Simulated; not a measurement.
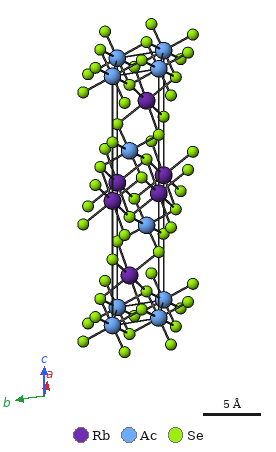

Crystalline RbAcSe$_{2}$ (built on the NaFeO2 type) (coarse preliminary run), before the relaxation. Style: ball-and-stick. Shown: the conventional cell (3 times the calculation's cell), from a free direction. Lengths and directions refer to the drawn axes.

Case: volume 35.245 Å^3/atom.

All numbers below come from DFT PBEsol, scalar-relativistic, plane waves, PAW.

Input
```yaml
crystal:
  lattice:
    - [2.266659114, 1.3086562496, 7.9213104491]
    - [-2.266659114, 1.3086562496, 7.9213104491]
    - [0.0, -2.6173124993, 7.921310449]
  atoms:
    - { symbol: Rb, position: [0.5, 0.5, 0.5] }
    - { symbol: Ac, position: [0.0, 0.0, 0.0] }
    - { symbol: Se, position: [0.2649064499, 0.2649064499, 0.2649064499] }
    - { symbol: Se, position: [0.7350935501, 0.7350935501, 0.7350935501] }
basis:
  ecutwfc: 600
  ecutrho_ratio: 5
kpoints:
  mp_grid: { grid: [6, 6, 6] }
hamiltonian:
  xc: pbesol
scf:
  occupations: { method: gaussian, width: 0.05 }
output:
  forces: true
  stress: true
  eigenvalues: true
relax:
  f_tol: 0.04
  max_steps: 40
  cell: { stress_tol: 0.4, fix: [volume] }
```

What does the optimiser find from here?

Answer. The energy falls by 6.6 meV per cell of the calculation in 2 accepted moves (3 points after the start). The largest force component goes from 0.18 to 0.0011 eV/Å. Pressure: 0.42 GPa at the start and 0.03 GPa at the end. The SCF was repeated once at an unchanged geometry on a basis and grid sized afresh for the cell, which shifted the energy by less than 0.05 meV per cell of the calculation at most. The largest moves relative to the cell, 0.032 Å, are those of Se3 and Se4. Se3 goes along −c. Rb and Ac stay in place. The drawn cell changes at constant volume: a = b 4.533 → 4.545 Å (+0.3 %), c 23.764 → 23.640 Å (−0.5 %). Some distances before and after: Rb1–Se3 3.507 → 3.483 Å, Ac2–Se3 3.081 → 3.100 Å. The space group stays R-3m (No. 166). The run took of the order of 80 core-seconds on a shared host.

Step by step:

```tsv
step	E − E(0), meV/atom	largest force component, eV/Å	pressure, GPa	note
0	0.00	0.1798	0.42	
1	-1.20	0.0892	-0.11	
2	-1.64	0.0009	0.03	
3	-1.64	0.0011	0.03	same geometry, new basis
```

Final geometry:

```xyz
4
Lattice="2.2726 1.3121 7.8800 -2.2726 1.3121 7.8800 0.0000 -2.6242 7.8800" Properties=species:S:1:pos:R:3 pbc="T T T"
Rb    0.0000    0.0000   11.8200
Ac    0.0000    0.0000    0.0000
Se    0.0000    0.0000    6.2303
Se    0.0000    0.0000   17.4097
```
